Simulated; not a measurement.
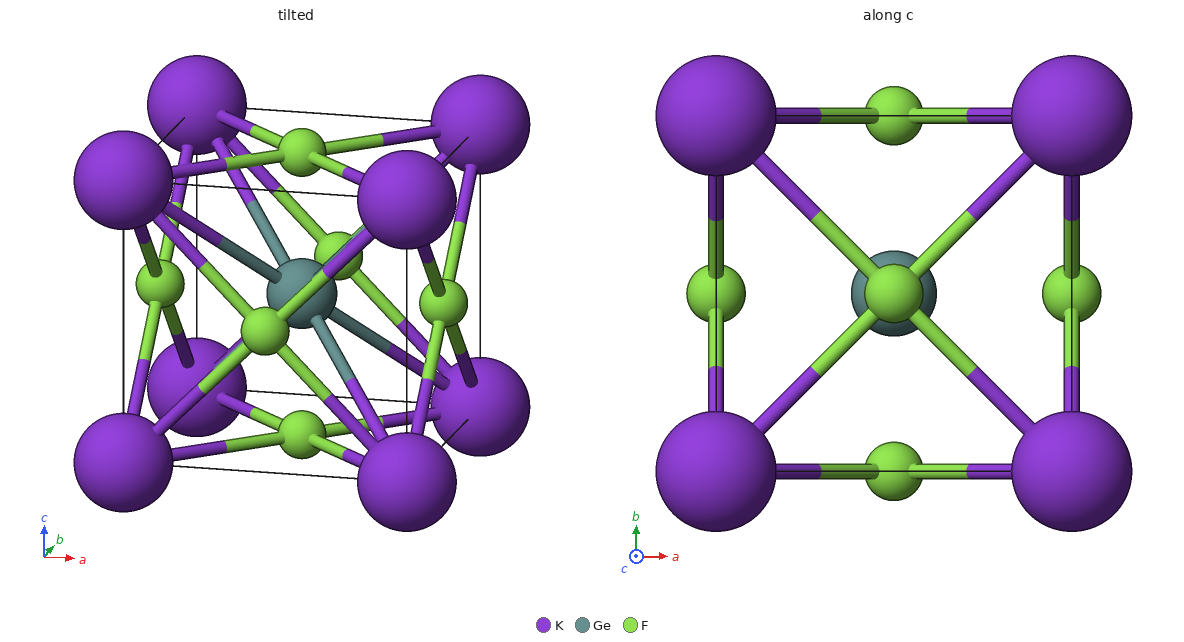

The image is a ball-and-stick drawing of a crystal, viewed slightly off an axis and along the c axis. The conventional unit cell is outlined; an atom on or near a face, edge or corner is repeated at each equivalent position.

KGeF3, cubic perovskite, space group Pm-3m (No. 221), a = 4.388 Å, b = 4.388 Å, c = 4.388 Å, α = 90.00°, β = 90.00°, γ = 90.00°. Its origin is a structure type filled with these elements by a generator (whether the compound takes this form wasn't checked). Earlier steps of the study may have refined or changed the cell and positions. The program was used for an electronic-structure calculation on it.

This one geometry was computed with an electronic-structure code (DFT, plane waves, PAW) at three levels of theory: r2SCAN, PBE and HSE06. It was relaxed beforehand with r2SCAN.

> Which level gives the highest pressure at this volume, and what does that say about its equilibrium volume?

Highest: PBE (2.4 GPa), which points to the largest equilibrium volume. Lowest, with the smallest volume: r2SCAN (0.0 GPa). Levels within 0.5 GPa of each other can't be told apart.

> How does the band gap change with the level of theory?

PBE: a gap of 1.79 eV, direct; r2SCAN: a gap of 2.04 eV, direct; HSE06: a gap of 2.71 eV, direct.

> Collect the results in a table.

| level | cutoff (eV) | k-mesh of the run's cell | gap (eV) | pressure (GPa) |
| --- | --- | --- | --- | --- |
| r2SCAN | 500 | 6×6×6 | 2.04 | 0.0 |
| PBE | 420 | 6×6×6 | 1.79 | 2.4 |
| HSE06 | 420 | 4×4×4 | 2.71 | 1.2 |

Gaps are taken on the k-mesh, the band path or extra points of each run.

Wall times with 5 atoms in the input: PBE single point, 1.9 s; r2SCAN single point, 4 s; HSE06 single point, 44 s. They ran on 2 threads of Arm Neoverse V1. Launch command: `dft run input.yaml --threads 2 --pin off --max-ram 2211MiB --backend cpu --events-out ev --progress --plain --runs-dir out`. The times give a sense of scale, and aren't a controlled comparison. The hosts were shared, and the program was a development build.
